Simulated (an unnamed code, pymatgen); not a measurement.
## An unknown phase: cell and symmetry from its lines

Radiation: neutrons of λ = 1 Å. One phase. Its formula is ZrCoCl6.

Calculated pattern (pymatgen): kinematic powder neutron diffraction, constant wavelength, bound coherent scattering lengths of natural elements, Lorentz factor 1/(sin² θ cos θ), nuclear scattering alone, isotropic B of 1.17 Å² (Zr), 1.11 Å² (Co) and 1.63 Å² (Cl). Listed are all lines between 1° and 50°.

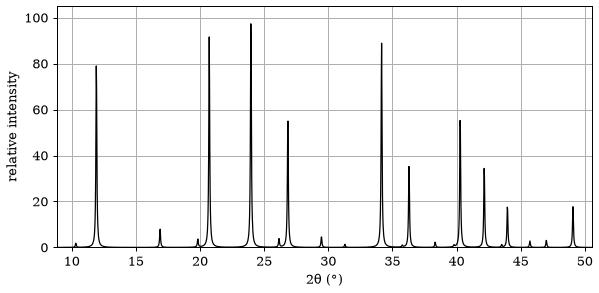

2θ in degrees (relative intensity): 10.317 (1.8), 11.919 (81), 16.887 (8.2), 19.829 (3.6), 20.720 (92), 23.969 (100), 26.157 (3.7), 26.849 (58), 29.467 (4.8), 31.298 (1.4), 34.155 (89), 35.771 (0.8), 36.296 (36), 38.334 (2.3), 39.804 (0.8), 40.284 (58), 42.159 (35), 43.521 (1.1), 43.968 (18), 45.720 (2.8), 47.000 (3.1), 49.077 (18)

Q: What are the crystal system, the lattice parameters and the possible space groups?

Take 1/d² = (2 sin θ/λ)² for each line. The values are whole multiples N of one number, 0.010780 Å⁻², so the metric is cubic with N = h² + k² + l².

| 2θ (°) | 1/d² (Å⁻²) | N | hkl | a = d√N (Å) |
| --- | --- | --- | --- | --- |
| 10.317 | 0.03234 | 3 | 111 | 9.6320 |
| 11.919 | 0.04312 | 4 | 200 | 9.6315 |
| 16.887 | 0.08624 | 8 | 220 | 9.6314 |
| 19.829 | 0.11858 | 11 | 311 | 9.6314 |
| 20.720 | 0.12936 | 12 | 222 | 9.6315 |
| 23.969 | 0.17247 | 16 | 400 | 9.6317 |
| 26.157 | 0.20482 | 19 | 331 | 9.6314 |
| 26.849 | 0.21560 | 20 | 420 | 9.6314 |
| 29.467 | 0.25872 | 24 | 422 | 9.6314 |
| 31.298 | 0.29105 | 27 | 333, 511 | 9.6317 |
| 34.155 | 0.34496 | 32 | 440 | 9.6315 |
| 35.771 | 0.37728 | 35 | 531 | 9.6317 |
| 36.296 | 0.38806 | 36 | 442, 600 | 9.6317 |
| 38.334 | 0.43118 | 40 | 620 | 9.6316 |
| 39.804 | 0.46352 | 43 | 533 | 9.6316 |
| 40.284 | 0.47430 | 44 | 622 | 9.6316 |
| 42.159 | 0.51743 | 48 | 444 | 9.6315 |
| 43.521 | 0.54976 | 51 | 711, 551 | 9.6316 |
| 43.968 | 0.56054 | 52 | 640 | 9.6316 |
| 45.720 | 0.60367 | 56 | 642 | 9.6315 |
| 47.000 | 0.63600 | 59 | 731, 553 | 9.6316 |
| 49.077 | 0.68991 | 64 | 800 | 9.6315 |

Cell: a = 9.6316 Å; volume 893.5 Å³.

All indices obey h, k, l all odd or all even, so the lattice is face-centred (F). The space group sets no further condition on zones or rows. Absences alone leave F23, Fm-3, F432, F-43m and Fm-3m; intensities must choose among them.

In the model, 4 formula units of ZrCoCl6 fill the cell, 27.9 Å³ a site, density 2.70 g/cm³.

Structure used (ZrCoCl6, Fm-3m (no. 225)):

```
site  atom    x  y       z
  4b    Zr  1/2  0       0
  4a    Co    0  0       0
 24e    Cl    0  0  0.7539
```

A made-up structure: cell and coordinates come from a PBEsol relaxation of a made-up starting structure.

Wall times of the underlying runs (ZrCoCl6), all on 4 threads of Arm Neoverse V2, shared host:

| program | run | level | atoms | k-mesh | cutoff | wall time |
| --- | --- | --- | --- | --- | --- | --- |
| pymatgen | neutron powder pattern | – | – | – | – | 1.4 s |
| unnamed code | cell relaxation | PBEsol, spin-polarised | 8 | 5×5×5 | 420 eV | 21 s |

[Logs are printed without paths, hosts, clocks, repeated set-up lines and the standing remarks that a program may print on its own settings, such as how far it seeks lower states.]

[A formula made up here can match a known compound.]
